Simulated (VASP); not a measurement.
**W: interstitial H from one void to a neighbouring one**

Wanted: the minimum-energy path in W for this move: interstitial H from one void to a neighbouring one.

Program: VASP 6.6.1. Level of theory: PBEsol; plane waves and PAW (W), in the first sound run; inputs show where later runs differ. Results are calculated unless marked as measured.

## Step 1: The host crystal

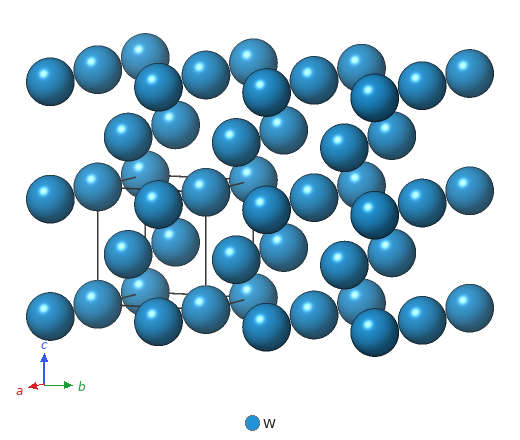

The starting structure, seen slightly off an axis (tungsten blue). 2×3×2 cells are drawn. This picture shows the conventional cell, with its axes. Some periodic images of atoms are drawn too.

## Step 2: Relax the host

First cell and atoms are relaxed at a raised cutoff, so that later runs start from this functional's own cell.

Contents of INCAR:

```
SYSTEM = W
PREC = Accurate
ENCUT = 350
EDIFF = 1E-06
NELM = 120
ISMEAR = 1
SIGMA = 0.15
LREAL = .FALSE.
ALGO = Normal
GGA = PS
NBANDS = 9
LASPH = .TRUE.
LORBIT = 11
LWAVE = .FALSE.
LCHARG = .FALSE.
KPAR = 6
IBRION = 2
NSW = 40
ISIF = 3
EDIFFG = -0.02
POTIM = 0.4
```

Contents of POSCAR:

```
W
1.0
   -1.5800000000      1.5800000000      1.5800000000
    1.5800000000     -1.5800000000      1.5800000000
    1.5800000000      1.5800000000     -1.5800000000
W
1
Direct
    0.0000000000      0.0000000000      0.0000000000
```

Contents of KPOINTS:

```
Automatic mesh
0
Gamma
15 15 15
0 0 0
```

The projector-augmented-wave data sets are W (PBE family, release 64).

Command:

```sh
$ mpirun -np 6 vasp_std
```

The program printed:

```text
[banner, memory and clock lines left out]
running    6 mpi-ranks, on    1 nodes
 distrk:  each k-point on    1 cores,    6 groups
 distr:  one band on    1 cores,    1 groups

 POSCAR found type information on POSCAR W
 POSCAR found :  1 types and       1 ions
|                                                                             |
|           W    W    AA    RRRRR   N    N  II  N    N   GGGG   !!!           |
|           W    W   A  A   R    R  NN   N  II  NN   N  G    G  !!!           |
|           W    W  A    A  R    R  N N  N  II  N N  N  G       !!!           |
|           W WW W  AAAAAA  RRRRR   N  N N  II  N  N N  G  GGG   !            |
|           WW  WW  A    A  R   R   N   NN  II  N   NN  G    G                |
|           W    W  A    A  R    R  N    N  II  N    N   GGGG   !!!           |
|                                                                             |
|     For optimal performance we recommend to set                             |
|       NCORE = 2 up to number-of-cores-per-socket                            |
|     NCORE specifies how many cores store one orbital (NPAR=cpu/NCORE).      |
|     This setting can greatly improve the performance of VASP for DFT.       |
|     The default, NCORE=1 might be grossly inefficient on modern             |
|     multi-core architectures or massively parallel machines. Do your        |
|     Unfortunately you need to use the default for GW and RPA                |
|     calculations (for HF NCORE is supported but not extensively tested      |
|     yet).                                                                   |
|                                                                             |

|                                                                             |
|               ----> ADVICE to this user running VASP <----                  |
|                                                                             |
|     You enforced a specific xc type in the INCAR file but a different       |
|     [... a line on the potential file left out ...]
|     I HOPE YOU KNOW WHAT YOU ARE DOING!                                     |
|                                                                             |

 LDA part: xc-table for (Slater+PW92), standard interpolation
 POSCAR, INCAR and KPOINTS ok, starting setup
 FFT: planning ... GRIDC
 FFT: planning ... GRID_SOFT
 FFT: planning ... GRID
 WAVECAR not read
 entering main loop
       N       E                     dE             d eps       ncg     rms          rms(c)
DAV:   1     0.676965623223E+00    0.67697E+00   -0.23790E+03  2208   0.403E+02
DAV:   2    -0.143672460148E+02   -0.15044E+02   -0.14414E+02  2559   0.109E+02
DAV:   3    -0.146078304464E+02   -0.24058E+00   -0.24021E+00  2511   0.109E+01
DAV:   4    -0.146084250195E+02   -0.59457E-03   -0.59455E-03  2450   0.592E-01
DAV:   5    -0.146084263986E+02   -0.13792E-05   -0.13785E-05  2519   0.262E-02    0.217E+01
DAV:   6    -0.140847015542E+02    0.52372E+00   -0.39516E-01  2350   0.396E+00    0.107E+01
DAV:   7    -0.138819873037E+02    0.20271E+00   -0.45951E-01  2441   0.414E+00    0.290E-01
DAV:   8    -0.138798702500E+02    0.21171E-02   -0.23551E-03  2335   0.353E-01    0.115E-01
DAV:   9    -0.138796855764E+02    0.18467E-03   -0.16129E-04  2632   0.598E-02    0.139E-02
DAV:  10    -0.138796859758E+02   -0.39935E-06   -0.98252E-06  2445   0.216E-02
   1 F= -.13879686E+02 E0= -.13880062E+02  d E =-.138797E+02
 curvature:   0.00 expect dE= 0.000E+00 dE for cont linesearch  0.000E+00
 trial: gam= 0.00000 g(F)=  0.187E-64 g(S)=  0.301E-01 ort = 0.000E+00 (trialstep = 0.100E+01)
 search vector abs. value=  0.301E-01
 bond charge predicted
       N       E                     dE             d eps       ncg     rms          rms(c)
DAV:   1    -0.138721383354E+02    0.75472E-02   -0.11965E+00  2175   0.797E+00    0.334E+00
DAV:   2    -0.138560927393E+02    0.16046E-01   -0.14153E-02  2460   0.857E-01    0.148E+00
DAV:   3    -0.138509286005E+02    0.51641E-02   -0.12100E-02  2804   0.698E-01    0.363E-02
DAV:   4    -0.138509789914E+02   -0.50391E-04   -0.84231E-05  2413   0.602E-02    0.253E-02
DAV:   5    -0.138510174318E+02   -0.38440E-04   -0.70088E-05  2507   0.405E-02    0.501E-03
DAV:   6    -0.138510174238E+02    0.79990E-08   -0.59954E-07  2036   0.605E-03
   2 F= -.13851017E+02 E0= -.13851112E+02  d E =0.286686E-01
 trial-energy change:    0.028669  1 .order    0.029530   -0.030085    0.089145
 step:   0.2607(harm=  0.2523)  dis= 0.00000  next Energy=   -13.883623 (dE=-0.394E-02)
 bond charge predicted
       N       E                     dE             d eps       ncg     rms          rms(c)
DAV:   1    -0.138950713515E+02   -0.44054E-01   -0.63414E-01  2174   0.563E+00    0.248E+00
DAV:   2    -0.138863512385E+02    0.87201E-02   -0.85702E-03  2445   0.686E-01    0.110E+00
DAV:   3    -0.138836795816E+02    0.26717E-02   -0.64332E-03  2784   0.496E-01    0.238E-02
DAV:   4    -0.138836918013E+02   -0.12220E-04   -0.41698E-05  2387   0.427E-02    0.122E-02
DAV:   5    -0.138837067198E+02   -0.14919E-04   -0.45448E-05  2440   0.311E-02    0.378E-03
DAV:   6    -0.138837069090E+02   -0.18922E-06   -0.29135E-07  1637   0.438E-03
   3 F= -.13883707E+02 E0= -.13884021E+02  d E =-.402093E-02
 curvature:  -0.13 expect dE=-0.909E-06 dE for cont linesearch -0.909E-06
 trial: gam=-0.01524 g(F)=  0.123E-63 g(S)=  0.721E-05 ort = 0.466E-03 (trialstep = 0.852E+00)
 search vector abs. value=  0.183E-08
 reached required accuracy - stopping structural energy minimisation
```

It took 3.4 s on 6 MPI ranks of Intel Xeon 6975P-C (Granite Rapids), shared host; peak memory 0.73 GiB; 17 s of CPU time.

Lines that name or quote the potential files are left out of all logs, and their timing lines are given in words.

OUTCAR, selected parts (step 2):

```text
ion  position               nearest neighbor table
   1  0.000  0.000  0.000-

  LATTYP: Found a body centered cubic cell.
 ALAT       =     3.1600000000

 Subroutine GETGRP returns: Found 48 space group operations
 (whereof 48 operations were pure point group operations)

The static configuration has the point symmetry O_h .

 Found    120 irreducible k-points:

   k-points           NKPTS =    120   k-points in BZ     NKDIM =    120   number of bands    NBANDS=      9

   dimension x,y,z NGX =    18 NGY =   18 NGZ =   18
   dimension x,y,z NGXF=    36 NGYF=   36 NGZF=   36

   ENCUT  =  350.0 eV  25.72 Ry    5.07 a.u.   4.17  4.17  4.17*2*pi/ulx,y,z

   NELECT =       6.0000    total number of electrons

 k-points in reciprocal lattice and weights: Automatic mesh
   0.00000000  0.00000000  0.00000000       0.000
   0.06666667  0.00000000  0.00000000       0.004
   0.13333333  0.00000000  0.00000000       0.004
   0.20000000  0.00000000  0.00000000       0.004
   0.26666667  0.00000000  0.00000000       0.004
   0.33333333  0.00000000  0.00000000       0.004
   0.40000000  0.00000000  0.00000000       0.004
   0.46666667  0.00000000  0.00000000       0.004
   0.06666667  0.06666667  0.00000000       0.007
[...]
-0.46666667 -0.46666667  0.40000000       0.002
  -0.46666667  0.46666667  0.46666667       0.002

 average (electrostatic) potential at core
       1 -37.4596

 E-fermi :   7.8560

 k-point     1 :       0.0000    0.0000    0.0000
  band No.  band energies     occupation
      1      -1.8731      2.00000
      2       6.5897      2.00000
      3       6.5897      2.00000
      4       6.5897      2.00000
      5      10.1332     -0.00000
      6      10.1332     -0.00000
      7      23.2180      0.00000
      8      23.2180      0.00000
      9      23.2180      0.00000

 k-point     2 :       0.0667    0.0000    0.0000
  band No.  band energies     occupation
      1      -1.6585      2.00000
      2       6.4567      2.00000
      3       6.5600      2.00000
      4       6.8045      2.00000
      5       9.9258     -0.00000
      6      10.1368     -0.00000
      7      23.4034      0.00000
      8      23.5927      0.00000
      9      23.7513      0.00000

 k-point     3 :       0.1333    0.0000    0.0000
  band No.  band energies     occupation
      1      -1.0476      2.00000
      2       6.1013      2.00000
      3       6.4187      2.00000
      4       7.4398      2.00062
      5       9.5472     -0.00000
      6      10.1618     -0.00000
      7      23.8120      0.00000
      8      24.6692      0.00000
      9      24.9913      0.00000

  Total       -0.0078909     -0.0078909     -0.0078909     -0.0000000      0.0000000     -0.0000000
  in kB       -0.8137748     -0.8137748     -0.8137748     -0.0000000      0.0000000     -0.0000000
  external PRESSURE =      -0.8137748 kB  Pullay stress =       0.0000000 kB

  energy-cutoff  :      350.00
  volume of cell :       15.54
      direct lattice vectors                 reciprocal lattice vectors
    -1.571896950  1.571896950  1.571896950     0.000000000  0.318087009  0.318087009
     1.571896950 -1.571896950  1.571896950     0.318087009  0.000000000  0.318087009
     1.571896950  1.571896950 -1.571896950     0.318087009  0.318087009  0.000000000

 POSITION                                       TOTAL-FORCE (eV/Angst)
 -----------------------------------------------------------------------------------
     -0.00000      0.00000      0.00000        -0.000000      0.000000      0.000000
 -----------------------------------------------------------------------------------
    total drift:                                0.000000      0.000000      0.000000

  FREE ENERGIE OF THE ION-ELECTRON SYSTEM (eV)
  ---------------------------------------------------
  free  energy   TOTEN  =       -13.8837069090 eV

  energy  without entropy=      -13.8846487268  energy(sigma->0) =      -13.88402085

 reached required accuracy - stopping structural energy minimisation

 total charge
# of ion       s       p       d       tot
------------------------------------------
    1        0.682   0.745   4.228   5.655

[... 3 further parts left out ...]
```

The PAW data sets were made with PBE, which is usual practice but a small mismatch for other functionals. The data set W keeps the semicore shell frozen, which is cheaper and a little less accurate. The run keeps the 48 symmetry operations of its start, so it cannot find a distortion of lower symmetry.

The steps of the relaxation:

```
step  energy less that of the first step (eV)  largest force (eV/Å)  pressure (GPa)  volume (Å³)
   1                                   0.0000                0.0000           -5.18        15.78
   2                                   0.0287                0.0000           16.28        14.86
   3                                  -0.0040                0.0000           -0.08        15.54
```

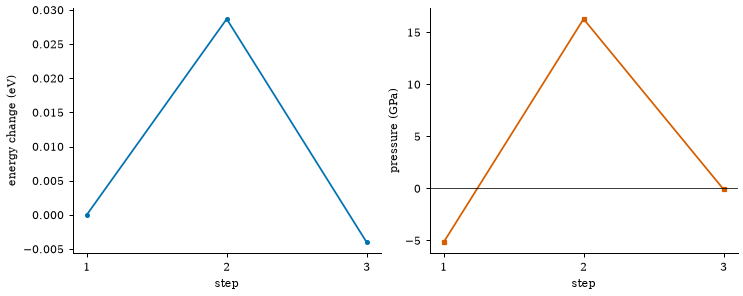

Energy and pressure along the relaxation.

```
conventional cell, symmetrised  before  after  change
                         a (Å)   3.160  3.144  -0.5 %
                         b (Å)   3.160  3.144  -0.5 %
                         c (Å)   3.160  3.144  -0.5 %
              volume (Å³/atom)   15.78  15.54  -1.5 %
```

Final coordinates:

```xyz
1
Lattice="-1.5719 1.5719 1.5719 1.5719 -1.5719 1.5719 1.5719 1.5719 -1.5719" Properties=species:S:1:pos:R:3 pbc="T T T"
W     0.0000    0.0000    0.0000
```

Numbers from this step:

```yaml
electronic_cycles: 22
electrons: 6
free_energy_toten: -13.88 eV
energy_at_zero_smearing: -13.88 eV
fermi_energy: 7.856 eV
metallic: yes
```

The run ended after 3 ionic steps, 0.004 eV below its first step, once forces and stress met EDIFFG = -0.02.

[end of part 1 of 5]

[Lines on the potential files, build, host, timing and source positions are cut from VASP's logs without a mark.]

[Logs are printed without paths, hosts, clocks, repeated set-up lines and the standing remarks that a program may print on its own settings, such as how far it seeks lower states.]

[Hosts, paths, dates, database ids (printed as entryN), source tags and the programs' standing remarks are cut or masked in the printed files.]

[Runs that stopped without an error message from VASP are left out.]
